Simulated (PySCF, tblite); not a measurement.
# C5H13FSeSi: geometry, infrared bands and NMR shifts

What infrared bands and NMR shifts should C5H13FSeSi (`CCCC[C@H](F)[Se][SiH3]`) show?

Programs: tblite 0.8.0 and PySCF 2.14.0, with density-fitted response routines of our own. Each step states its level of theory. These are calculated values for one molecule in the gas phase, unless marked as measured. Atoms are numbered from 0 throughout.

### 1 Starting geometry

21 atoms, charge 0, multiplicity 1; geometry from: force field or distance geometry start.

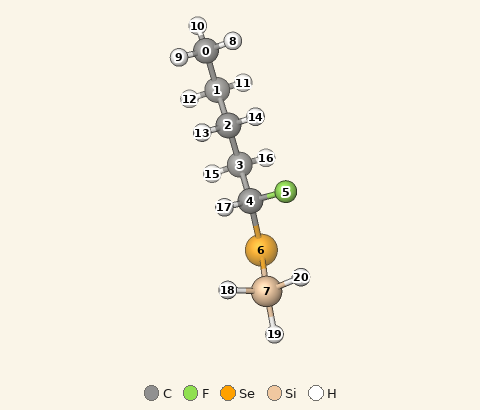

As it starts; carbon grey, fluorine green, selenium orange, silicon light orange, hydrogen white, atoms numbered.

### 2 Relaxing the molecule with GFN2-xTB

Job settings and geometry (Å):

```
{"job": {"kind": "relax", "xc": "GFN2-xTB", "basis": "xTB"}, "charge": 0, "multiplicity": 1}
C      3.608600    -0.453600     0.568500
C      2.432000     0.533400     0.432900
C      1.121400    -0.213500     0.223600
C     -0.054300     0.786500     0.084300
C     -1.385400     0.051300    -0.103500
F     -1.365100    -0.654100    -1.303900
Se    -2.838400     1.357100    -0.171700
Si    -4.430400    -0.275300    -0.191700
H      3.704300    -1.057300    -0.356900
H      3.436000    -1.131000     1.438300
H      4.540900     0.110000     0.727900
H      2.629800     1.208500    -0.410800
H      2.371100     1.137900     1.381900
H      0.927900    -0.893400     1.075500
H      1.180900    -0.810600    -0.705400
H     -0.118300     1.393700     1.030600
H      0.127900     1.462500    -0.765200
H     -1.560800    -0.655600     0.731600
H     -4.307000    -1.109800     1.014800
H     -5.764700     0.341200    -0.216000
H     -4.265500    -1.111100    -1.387600
```

Started as:

```bash
$ OMP_NUM_THREADS=1 python probes_run.py task.json out
```

The driver reads the jobs from task.json and runs them one after another.

What it wrote:

```text
step      E/eV     max force
  0    -734.74367    0.987
  1    -734.83143    0.481
  2    -734.87975    0.344
  3    -734.88688    0.210
  4    -734.89115    0.150
  5    -734.89389    0.139
  6    -734.89750    0.135
  7    -734.89925    0.093
  8    -734.90001    0.050
  9    -734.90036    0.037
 10    -734.90068    0.037
 11    -734.90094    0.035
 12    -734.90117    0.036
 13    -734.90143    0.042
 14    -734.90181    0.045
 15    -734.90229    0.060
 16    -734.90273    0.060
 17    -734.90305    0.039
 18    -734.90326    0.030
 19    -734.90342    0.025
 20    -734.90357    0.040
 21    -734.90371    0.045
 22    -734.90389    0.037
 23    -734.90413    0.039
 24    -734.90441    0.053
 25    -734.90468    0.048
 26    -734.90489    0.032
 27    -734.90506    0.031
 28    -734.90522    0.030
 29    -734.90535    0.035
 30    -734.90546    0.028
 31    -734.90555    0.023
 32    -734.90562    0.022
 33    -734.90570    0.022
 34    -734.90576    0.018
 35    -734.90582    0.019
 36    -734.90588    0.017
 37    -734.90593    0.021
 38    -734.90599    0.020
 39    -734.90604    0.016
 40    -734.90610    0.017
 41    -734.90615    0.022
 42    -734.90623    0.025
 43    -734.90633    0.025
 44    -734.90647    0.029
 45    -734.90662    0.025
 46    -734.90677    0.023
 47    -734.90691    0.025
 48    -734.90708    0.027
 49    -734.90728    0.034
 50    -734.90750    0.035
 51    -734.90769    0.029
 52    -734.90784    0.029
 53    -734.90796    0.025
 54    -734.90811    0.030
 55    -734.90829    0.045
 56    -734.90849    0.046
 57    -734.90865    0.026
 58    -734.90874    0.020
 59    -734.90879    0.017
 60    -734.90885    0.021
 61    -734.90890    0.020
 62    -734.90894    0.012
 63    -734.90897    0.012
 64    -734.90899    0.012
 65    -734.90901    0.011
 66    -734.90904    0.015
 67    -734.90907    0.014
 68    -734.90910    0.011
 69    -734.90913    0.012
 70    -734.90916    0.014
 71    -734.90920    0.015
 72    -734.90923    0.014
 73    -734.90926    0.015
 74    -734.90931    0.018
 75    -734.90940    0.026
 76    -734.90954    0.035
 77    -734.90969    0.030
 78    -734.90982    0.023
 79    -734.90992    0.021
 80    -734.91001    0.023
 81    -734.91009    0.026
 82    -734.91017    0.017
 83    -734.91023    0.017
 84    -734.91028    0.017
 85    -734.91032    0.017
 86    -734.91036    0.018
 87    -734.91040    0.015
 88    -734.91043    0.012
 89    -734.91046    0.010
 90    -734.91049    0.009
```

Along the way: (not every step is listed)

| step | energy from step 0 (eV) | largest force (eV/Å) |
| --- | --- | --- |
| 0 | 0.0000 | 0.9874 |
| 1 | -0.0878 | 0.4810 |
| 2 | -0.1361 | 0.3441 |
| 3 | -0.1432 | 0.2099 |
| 4 | -0.1475 | 0.1496 |
| 5 | -0.1502 | 0.1392 |
| 6 | -0.1538 | 0.1350 |
| 7 | -0.1556 | 0.0929 |
| 8 | -0.1563 | 0.0496 |
| 15 | -0.1586 | 0.0600 |
| 22 | -0.1602 | 0.0367 |
| 29 | -0.1617 | 0.0350 |
| 36 | -0.1622 | 0.0175 |
| 43 | -0.1627 | 0.0251 |
| 50 | -0.1638 | 0.0355 |
| 57 | -0.1650 | 0.0264 |
| 64 | -0.1653 | 0.0122 |
| 71 | -0.1655 | 0.0151 |
| 78 | -0.1662 | 0.0227 |
| 85 | -0.1667 | 0.0171 |
| 86 | -0.1667 | 0.0177 |
| 87 | -0.1667 | 0.0150 |
| 88 | -0.1668 | 0.0119 |
| 89 | -0.1668 | 0.0105 |
| 90 | -0.1668 | 0.0094 |

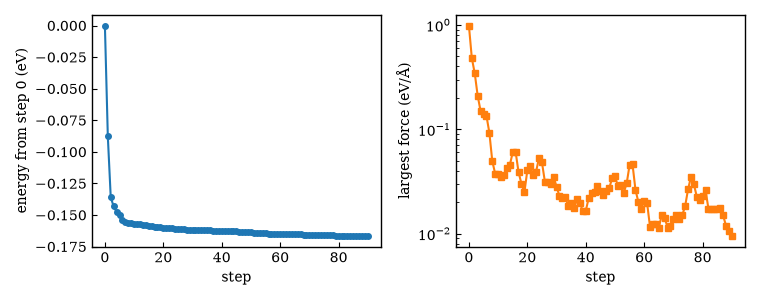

Energy and largest force along the relaxation.

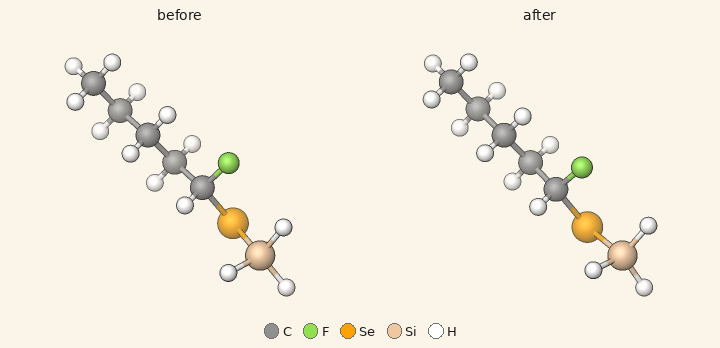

Before and after, at one scale.

Close pairs (by a distance rule), those that changed most:

| bond | before (Å) | after (Å) | change (Å) |
| --- | --- | --- | --- |
| C1–H12 | 1.127 | 1.092 | -0.034 |
| C4–Se6 | 1.955 | 1.989 | +0.034 |
| C3–H15 | 1.126 | 1.093 | -0.033 |
| C0–H9 | 1.116 | 1.088 | -0.028 |
| C4–F5 | 1.392 | 1.368 | -0.024 |
| C2–C3 | 1.550 | 1.528 | -0.022 |
| C0–H8 | 1.109 | 1.088 | -0.021 |
| C3–C4 | 1.532 | 1.514 | -0.018 |

The next job starts from the end point, and lists it.

### 3 Vibrational analysis with GFN2-xTB

Job settings and geometry (Å):

```
{"job": {"kind": "ir", "xc": "GFN2-xTB", "basis": "xTB"}, "charge": 0, "multiplicity": 1}
C      3.645448    -0.409588     0.539494
C      2.463594     0.541005     0.393831
C      1.142954    -0.215529     0.268675
C     -0.041086     0.740760     0.138775
C     -1.357501    -0.000611     0.041268
F     -1.407033    -0.763157    -1.093383
Se    -2.885434     1.272181    -0.001334
Si    -4.536627    -0.277581    -0.311613
H      3.719170    -1.063475    -0.326781
H      3.530005    -1.028237     1.426952
H      4.575136     0.147379     0.629172
H      2.606436     1.166155    -0.490061
H      2.419466     1.202291     1.262257
H      1.002370    -0.847853     1.149349
H      1.178508    -0.866532    -0.607580
H     -0.090562     1.401825     1.007792
H      0.074552     1.360835    -0.753633
H     -1.517424    -0.685655     0.883616
H     -4.413112    -1.255452     0.768813
H     -5.758064     0.507655    -0.214956
H     -4.359716    -0.909474    -1.613203
```

What it wrote:

```text
mode    cm-1     km/mol
  1      28.1      1.87
  2      52.3      0.68
  3      62.0      0.93
  4      78.0      0.56
  5      85.2      0.88
  6     121.3      0.47
  7     131.8      0.42
  8     197.4      0.27
  9     234.8      0.07
 10     270.9      6.77
 11     299.1      1.56
 12     366.2     34.89
 13     409.0      1.24
 14     465.1      7.73
 15     511.1     31.41
 16     527.6     19.09
 17     648.7     22.86
 18     736.5    159.61
 19     746.4    645.78
 20     772.8    147.61
 21     774.3     19.45
 22     822.0      8.73
 23     909.5     40.18
 24     943.6      3.00
 25     970.7     48.18
 26    1060.2     18.69
 27    1074.5     43.85
 28    1105.1      6.36
 29    1110.7     10.87
 30    1128.9     19.25
 31    1178.0     20.78
 32    1216.8      2.61
 33    1258.0     19.97
 34    1267.7      1.26
 35    1281.4      1.13
 36    1295.7      6.62
 37    1337.6     13.21
 38    1371.1      0.90
 39    1417.1      1.28
 40    1462.2      0.87
 41    1492.5      0.17
 42    1497.7      0.41
 43    1503.9      3.17
 44    1505.9      1.85
 45    2267.8    225.05
 46    2313.4    177.03
 47    2334.4    231.03
 48    2887.2     26.55
 49    2959.4      4.74
 50    2968.1      1.83
 51    2973.0     46.70
 52    2979.2     17.58
 53    2984.9     40.87
 54    2989.9     58.70
 55    3031.5     55.82
 56    3034.3     49.40
 57    3039.9     33.94
```

Which atoms move in the most intense modes:

| cm⁻¹ | km/mol | atoms |
| --- | --- | --- |
| 736 | 159.6 | H19 58 %, H18 21 %, H20 17 % |
| 746 | 645.8 | H19 37 %, H18 31 %, H20 25 % |
| 773 | 147.6 | H20 47 %, H18 42 % |
| 2268 | 225.1 | H18 96 % |
| 2313 | 177.0 | H20 94 % |
| 2334 | 231.0 | H19 94 % |
| 2990 | 58.7 | H14 46 %, H12 17 %, H11 14 % |
| 3032 | 55.8 | H9 65 %, H8 24 % |

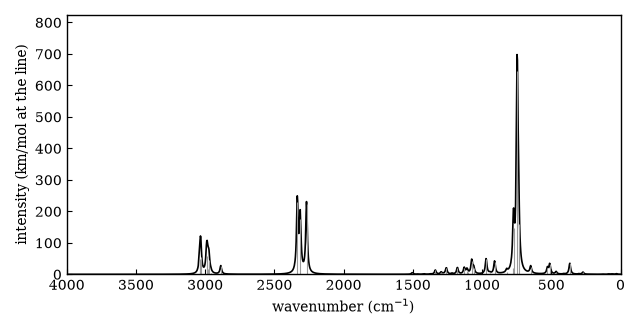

The infrared spectrum from these modes, unscaled. Lines are broadened to a width of 14 cm⁻¹ (Lorentzian).

### 4 NMR shieldings: PBE0/pcSseg-1

Same as in step 3 but for these lines:

```diff
@@ -1,2 +1,2 @@
-{"job": {"kind": "ir", "xc": "GFN2-xTB", "basis": "xTB"}, "charge": 0, "multiplicity": 1}
+{"job": {"kind": "nmr", "xc": "PBE0", "basis": "pcSseg-1"}, "charge": 0, "multiplicity": 1}
 C      3.645448    -0.409588     0.539494
```

Level: GIAO PBE0/pcSseg-1 NMR shielding, non-relativistic, gas phase.

What it wrote:

```text
coarse grid: 77080 points
cycle   1  E = -2988.1412168304  dE = -4.429e-01  |g| = 8.463e-01  |ddm| = 4.042e+00
cycle   2  E = -2988.1058979571  dE =  3.532e-02  |g| = 8.256e-01  |ddm| = 9.259e-01
cycle   3  E = -2988.2102806474  dE = -1.044e-01  |g| = 2.083e-01  |ddm| = 6.177e-01
cycle   4  E = -2988.2169775646  dE = -6.697e-03  |g| = 4.837e-02  |ddm| = 1.476e-01
cycle   5  E = -2988.2174031401  dE = -4.256e-04  |g| = 1.139e-02  |ddm| = 4.893e-02
cycle   6  E = -2988.2174368241  dE = -3.368e-05  |g| = 1.860e-03  |ddm| = 1.308e-02
cycle   7  E = -2988.2174374758  dE = -6.518e-07  |g| = 1.013e-03  |ddm| = 2.791e-03
final grid: 162480 points
cycle   8  E = -2988.2174900450  dE =  1.524e-07  |g| = 1.418e-03  |ddm| = 2.904e-03
cycle   9  E = -2988.2174895487  dE =  4.963e-07  |g| = 2.029e-03  |ddm| = 3.388e-03
cycle  10  E = -2988.2174905130  dE = -9.643e-07  |g| = 1.106e-04  |ddm| = 2.053e-03
cycle  11  E = -2988.2174905160  dE = -2.968e-09  |g| = 1.058e-05  |ddm| = 9.726e-05
cycle  12  E = -2988.2174905160  dE = -1.819e-12  |g| = 6.213e-06  |ddm| = 1.313e-05
converged SCF energy = -2988.2174905160

GIAO shielding tensors (ppm)
atom      isotropic    diamagn.    paramagn.     s11        s22        s33       span
  0 C      169.817     243.841     -74.024    158.254    163.277    187.920     29.666
  1 C      158.920     246.747     -87.827    147.017    157.015    172.727     25.710
  2 C      152.314     250.315     -98.000    129.870    153.539    173.533     43.663
  3 C      142.679     250.260    -107.581    120.833    135.277    171.926     51.093
  4 C       79.867     245.000    -165.133     37.612     82.713    119.276     81.665
  5 F      353.665     477.269    -123.604    325.825    348.674    386.497     60.672
  6 Se    1812.625    3001.629   -1189.004   1188.142   1651.776   2597.957   1409.815
  7 Si     410.900     879.514    -468.615    370.245    409.286    453.167     82.922
  8 H       30.695      28.347       2.349     26.398     29.116     36.572     10.174
  9 H       30.747      28.245       2.502     26.442     29.124     36.675     10.233
 10 H       30.406      25.567       4.839     25.608     27.526     38.084     12.476
 11 H       30.357      31.300      -0.943     25.112     30.819     35.140     10.028
 12 H       30.428      31.180      -0.751     25.309     30.911     35.064      9.755
 13 H       30.586      34.356      -3.771     25.524     31.839     34.395      8.871
 14 H       29.925      34.252      -4.327     24.549     32.341     32.886      8.337
 15 H       29.984      33.204      -3.220     23.830     32.533     33.589      9.759
 16 H       29.483      33.037      -3.554     24.283     31.429     32.738      8.454
 17 H       25.666      33.135      -7.468     22.147     25.465     29.387      7.240
 18 H       26.853      28.633      -1.780     22.688     24.882     32.990     10.302
 19 H       27.129      27.757      -0.628     23.176     24.517     33.693     10.517
 20 H       26.867      28.679      -1.812     22.169     25.318     33.112     10.943
```

Run time: 1.7 min. Hardware: 1 thread of Arm Neoverse N1, shared host; peak memory 0.99 GiB.

Shifts follow as δ = σ(reference) − σ, with reference shieldings (ppm) from runs at the same level and on the same kind of geometry: 1H TMS 31.72, 13C TMS 186.9, 29Si TMS 349.2, 19F CFCl3 170.9, 77Se Me2Se 1758. The references are single molecules in the gas phase, so shifts against H2O, NH3, PH3, H3PO4 or CFCl3 are not on the usual liquid scales and can be off by tens of ppm. Atoms listed in one row are averaged.

| atoms | environment | σ (ppm) | δ (ppm) |
| --- | --- | --- | --- |
| C4 | sp3 CH bonded to F and Se | 79.9 | 107.1 |
| C3 | sp3 CH2 | 142.7 | 44.2 |
| C2 | sp3 CH2 | 152.3 | 34.6 |
| C1 | sp3 CH2 | 158.9 | 28.0 |
| C0 | methyl carbon | 169.8 | 17.1 |
| H17 | hydrogen on an sp3 CH bonded to F and Se | 25.67 | 6.05 |
| H18, H19, H20 | hydrogen on a silicon bonded to Se | 26.95 | 4.77 |
| H16 | hydrogen on an sp3 CH2 | 29.48 | 2.23 |
| H14 | hydrogen on an sp3 CH2 | 29.93 | 1.79 |
| H15 | hydrogen on an sp3 CH2 | 29.98 | 1.73 |
| H11 | hydrogen on an sp3 CH2 | 30.36 | 1.36 |
| H12 | hydrogen on an sp3 CH2 | 30.43 | 1.29 |
| H13 | hydrogen on an sp3 CH2 | 30.59 | 1.13 |
| H8, H9, H10 | hydrogen on a methyl carbon | 30.62 | 1.10 |
| F5 | fluorine on an sp3 carbon | 353.7 | -182.7 |
| Se6 | selenium bonded to C, Si | 1813 | -54 |
| Si7 | silicon bonded to Se, 3 H | 410.9 | -61.7 |

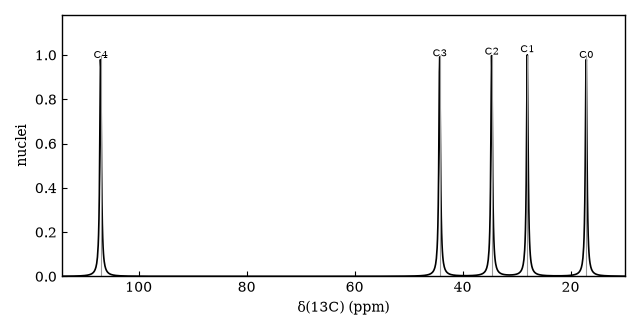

13C lines at the computed shifts, without couplings. Lines are broadened to a width of 0.36 ppm (Lorentzian).

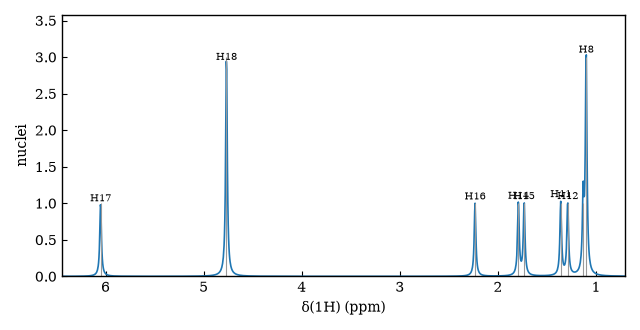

1H lines at the computed shifts, without couplings. Lines are broadened to a width of 0.02 ppm (Lorentzian).

Charges from the same density, by scheme (e):

| atoms | Mulliken | IAO | Hirshfeld | ESP fit |
| --- | --- | --- | --- | --- |
| C0 | -0.25 | -0.42 | -0.12 | -0.27 |
| C1 | -0.28 | -0.24 | -0.06 | 0.20 |
| C2 | -0.25 | -0.25 | -0.07 | -0.02 |
| C3 | -0.19 | -0.27 | -0.08 | -0.08 |
| C4 | 0.08 | 0.09 | 0.05 | -0.13 |
| F5 | -0.31 | -0.31 | -0.10 | -0.14 |
| Se6 | -0.34 | -0.14 | -0.07 | -0.23 |
| Si7 | 0.52 | 0.49 | 0.27 | 0.24 |

ESP fit charges:

C0 -0.27; C1 0.20; C2 -0.02; C3 -0.08; C4 -0.13; F5 -0.14; Se6 -0.23; Si7 0.24; H8 0.06; H9 0.05; H10 0.07; H11 -0.04; H12 -0.04; H13 0.03; H14 0.04; H15 0.08; H16 0.10; H17 0.17; H18 -0.05; H19 -0.01; H20 -0.03

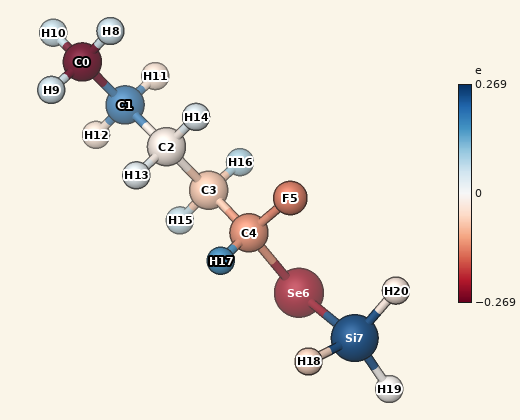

ESP fit charges, as colours on the atoms.

Mayer bond orders: C0–C1 1.07, C1–C2 1.03, C2–C3 1.03, C3–C4 1.00, C4–F5 0.86, C4–Se6 1.02, Se6–Si7 0.93.

### 5 What came out

| quantity | value |
| --- | --- |
| strongest single infrared mode (GFN2-xTB) | 746 cm⁻¹, 646 km/mol |
| zero-point energy (GFN2-xTB) | 103.6 kcal/mol |
| 13C shifts against TMS (PBE0/pcSseg-1) | 107.1, 44.2, 34.6, 28.0, 17.1 ppm |
| 1H shifts against TMS (PBE0/pcSseg-1, means over atoms taken as alike) | 6.05, 4.77, 2.23, 1.79, 1.73, 1.36, 1.29, 1.13, 1.10 ppm |
| 19F shifts against CFCl3 (PBE0/pcSseg-1) | -182.7 ppm |
| 77Se shifts against Me2Se (PBE0/pcSseg-1) | -54 ppm |
| 29Si shifts against TMS (PBE0/pcSseg-1) | -61.7 ppm |

**Reading.** Over 90 steps the energy fell by 0.167 eV; of the close pairs, C1–H12 changed most, 1.127 to 1.092 Å. All 57 modes are real, so the xTB geometry is a minimum. The strongest single mode, at 746 cm⁻¹, is spread over several atoms, H19, H18, H20 among them. GFN2-xTB is a fitted tight-binding method: band positions and strengths are rough. Its intensities can rank the bands wrongly. H17 (hydrogen on an sp3 CH bonded to F and Se) lies farthest downfield among hydrogen, at 6.05 ppm; its carbon carries F, an electronegative neighbour. At PBE0/pcSseg-1: The widest tensor belongs to Se6: span 1410 ppm, with a paramagnetic part of -1189 ppm. Spin-orbit coupling is left out, which matters for shieldings and couplings at and beside the heavy atoms.
